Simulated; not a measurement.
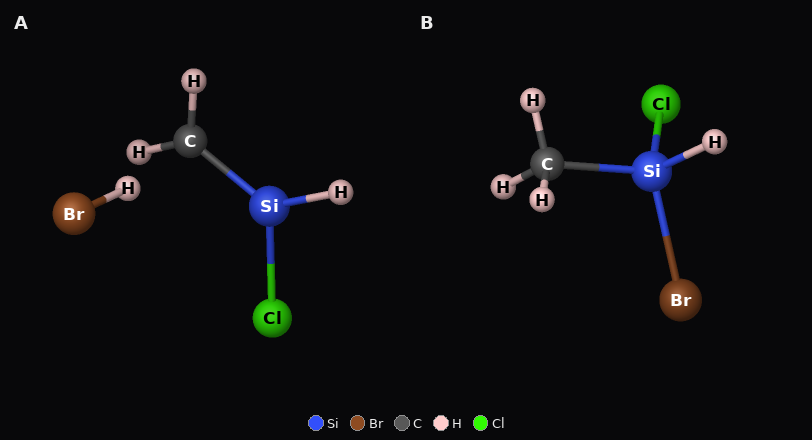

2 stationary structures of one formula. Geometries: PBE0-D4/def2-TZVP. Electronic energies: ωB97M-V/def2-TZVPP, without zero-point energy. Each is one conformer, not always the lowest.

Which structure is the most stable?

B is lowest (C1, a minimum); A lies 326.3 kJ/mol above it (C1, a minimum).

Run times: of two timed runs behind this (wB97M-V/def2-TZVPP), the shorter needed 5.5 s of wall time and the longer 6 s, on 4 threads of Intel Xeon Platinum 8488C. Shared hosts; development build.
